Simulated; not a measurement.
SiN$_{2}$H$_{8}$O: several calculations on one system

Part 1: Relaxation

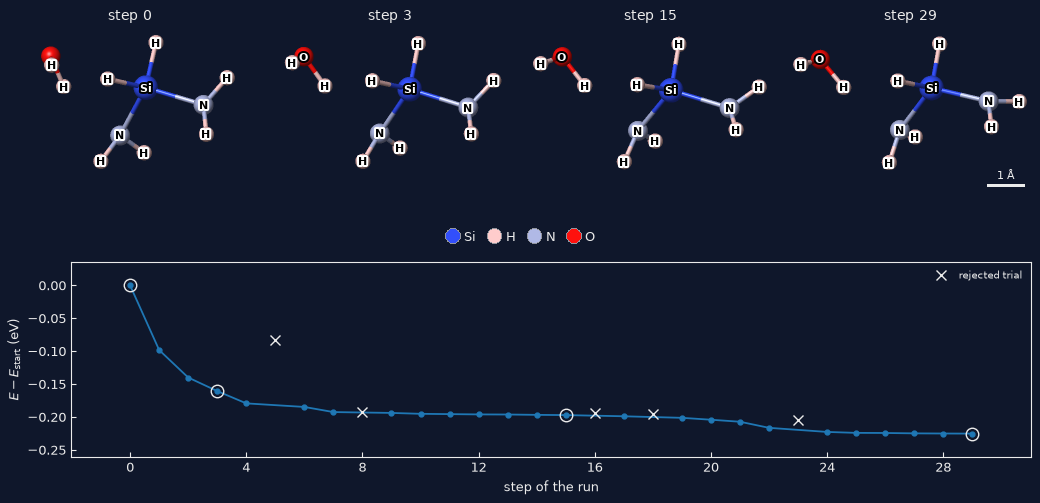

Frames of a relaxation of SiN$_{2}$H$_{8}$O, marked on the history of the run. The picture is a ball-and-stick view, seen from a free direction.

The run was meant to prepare an end point of a later path (reaction) calculation, from a guessed geometry; whether the relaxed structure still is that end point isn't judged here.

Level of theory: RKS PBE/6-31G*.

The input:
```yaml
crystal:
  periodic: [false, false, false]
  atoms:
    - { symbol: Si, position_ang: [0.12863, -0.019308, -0.097714] }
    - { symbol: H, position_ang: [0.068306, -0.139351, 1.375643] }
    - { symbol: "N", position_ang: [1.722761, -0.098535, -0.809516] }
    - { symbol: H, position_ang: [2.33073, -0.892201, -0.591799] }
    - { symbol: H, position_ang: [2.269595, 0.765878, -0.856375] }
    - { symbol: H, position_ang: [-0.403471, 1.290616, -0.567492] }
    - { symbol: "N", position_ang: [-0.846679, -1.390741, -0.632823] }
    - { symbol: H, position_ang: [-0.757413, -2.24442, -0.080265] }
    - { symbol: H, position_ang: [-0.749012, -1.626547, -1.622729] }
    - { symbol: O, position_ang: [-2.479011, 0.189461, 1.125428] }
    - { symbol: H, position_ang: [-2.397092, -0.485524, 0.406906] }
    - { symbol: H, position_ang: [-1.761644, -0.108529, 1.744338] }
basis:
  gaussian: { orbitals: "6-31G*" }
hamiltonian:
  xc: pbe
relax:
  f_tol: 0.03
  max_steps: 50
```

Launched with:
```bash
dft run input.yaml --threads 1 --pin off --max-ram 2048MiB --backend cpu --events-out ev --progress --plain --runs-dir out
```

Describe the path.

The largest move after the best rigid fit is that of H12, 0.97 Å. By element the largest moves are H 0.97 Å, O 0.44 Å, N 0.34 Å, Si 0.25 Å. Near-neighbour distances that change, for instance: O10–H12 0.993 → 0.977 Å, Si1–H2 1.479 → 1.495 Å, Si1–N7 1.766 → 1.775 Å, Si1–N3 1.748 → 1.742 Å. Among the angles between lasting bonds that change: N3–Si1–N7 110.2° → 122.4°, H2–Si1–N3 116.0° → 105.3°, H6–Si1–N7 113.0° → 104.4°. Among other motions, groups turn about Si1–N7 by about 20°. The energy falls by 0.225 eV in 24 accepted moves (29 points after the start). The largest force component goes from 0.69 to 0.0051 eV/Å. The line search rejected the trial steps at points 5, 8, 16, 18, 23 of the run, counted from 0. The forces were under the threshold at step 12 (counted from 0), but the run went on from there. The run took 85 s on 1 thread of Arm Neoverse V2, on a shared host, peak memory 0.12 GiB. From step 0 to 3: H12 moves most (0.58 Å), energy −0.161 eV. From step 3 to 15: H12 moves most (0.45 Å), energy −0.036 eV. From step 15 to 29: H5 moves most (0.42 Å), energy −0.028 eV.

Part 2: Relaxation

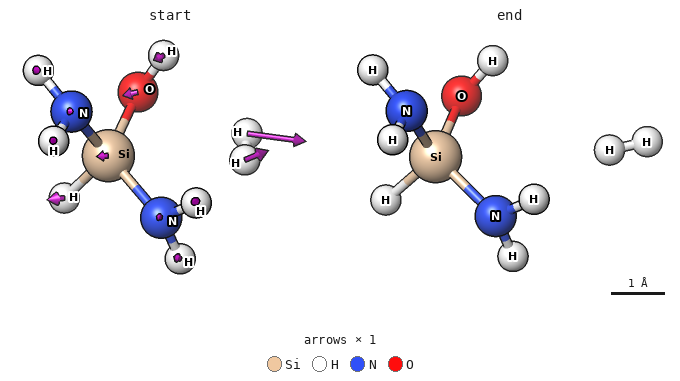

The structure of SiN₂H₈O before (left) and after (right) a relaxation, at one scale. The purple arrows give the displacements, at their true length.

The picture is a ball-and-stick view, seen at a tilt.

The run was meant to prepare an end point of a later path (reaction) calculation, from a guessed geometry; whether the relaxed structure still is that end point isn't judged here.

The calculation used RKS PBE/6-31G*. Settings: no spin polarisation; force threshold 0.03 eV/Å; at most 50 steps.

### Summarise the run.

The largest move after the best rigid fit is that of an H atom, 1.17 Å. Largest moves by element: H 1.17 Å, O 0.32 Å, Si 0.25 Å, N 0.14 Å. Near-neighbour distances that change, for instance: H–H 0.713 → 0.752 Å. Bond angles that change, for instance: N–Si–O 124.7° → 120.3°. The energy falls by 7.73 kcal/mol in 14 accepted moves (17 points after the start). Largest force component: 1.5 eV/Å at the start, 0.0076 eV/Å at the end. The line search rejected the trial steps at points 9, 11, 16 of the run, counted from 0. The forces were under the threshold at step 15 (counted from 0), but the run went on from there. The run took 55 s on 1 thread of Arm Neoverse V2, with other jobs on the host, peak memory 0.12 GiB.

Limits of the set-up: the start holds two separate molecules, 2.2 Å apart at their closest, whose relative position is a soft coordinate and is computed without a dispersion correction.

Part 3: Path

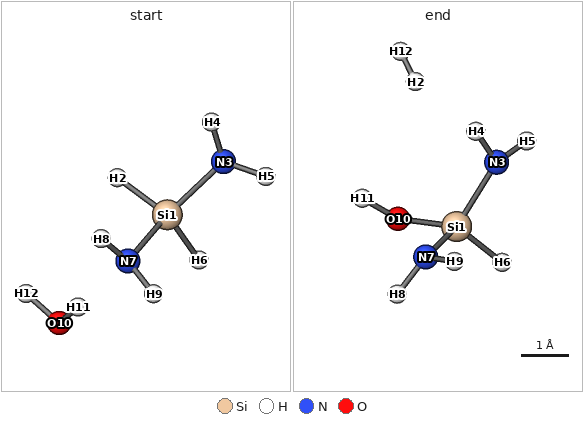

The two relaxed end points of a path for SiN₂H₈O. Style: ball-and-stick. Shown from a free direction.

All numbers below come from an electronic-structure code, RKS PBE/6-31G*.

Run with 5 movable images; climbing image; force threshold 0.05 eV/Å; iteration limit 60.

Start:
```xyz
12

Si    0.3753   -0.0040   -0.0642
H     0.5024   -0.1699    1.4166
N     2.0093    0.0008   -0.6693
H     2.6768   -0.7047   -0.3569
H     2.1960    0.2725   -1.6349
H    -0.2300    1.2784   -0.5249
N    -0.8065   -1.2436   -0.5296
H    -0.5983   -2.2093   -0.2607
H    -1.1182   -1.2326   -1.5050
O    -2.8853    0.0548    1.0710
H    -2.3111   -0.5090    0.4899
H    -2.6847   -0.2926    1.9618
```

End:
```xyz
12

Si   -0.5291   -0.1035   -0.8025
H     0.1385    0.3151    2.5289
N     1.0994   -0.1081   -0.2066
H     1.4235   -0.8649    0.3961
H     1.5407    0.7765    0.0440
H    -0.6196    1.0965   -1.6928
N    -0.7281   -1.7103   -1.4402
H    -1.6446   -1.9808   -1.7981
H     0.0121   -2.0729   -2.0425
O    -1.8157    0.1587    0.2489
H    -1.9429   -0.5773    0.8791
H     0.1914    0.3118    3.2793
```

**What barrier does the band find between them, and by what path?**

The energy climbs by 1.48 eV to image 3 and then falls by 2.25 eV, so the end point sits at −0.77 eV. Breaking: O10–H12 (0.98 → 1.27 at the top → 3.64 Å), Si1–H2 (1.50 → 1.81 at the top → 3.42 Å). Forming: H2–H12 (3.24 → 1.01 at the top → 0.75 Å), Si1–O10 (3.45 → 1.97 at the top → 1.68 Å). The band converged in 33 iterations. The largest component of the band force went from 18 to 0.048 eV/Å. The climbing image converged on the top of the path. Its vibrational analysis gives one imaginary mode (1159i cm⁻¹), as a transition state must have.

Energies of the converged images:

```tsv
image	path (Å)	E (eV)
0	0.00	0.000
1	1.58	0.153
2	3.15	0.278
3	4.73	1.477
4	5.97	-0.251
5	7.21	-0.758
6	8.45	-0.774
```

The geometry at the top of the path:

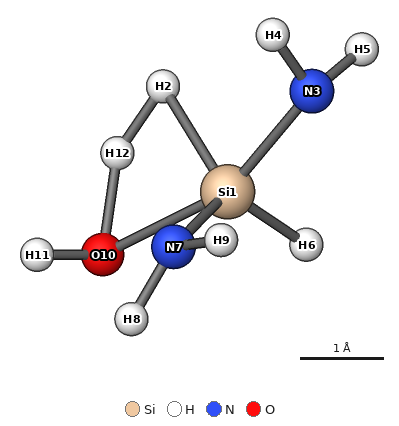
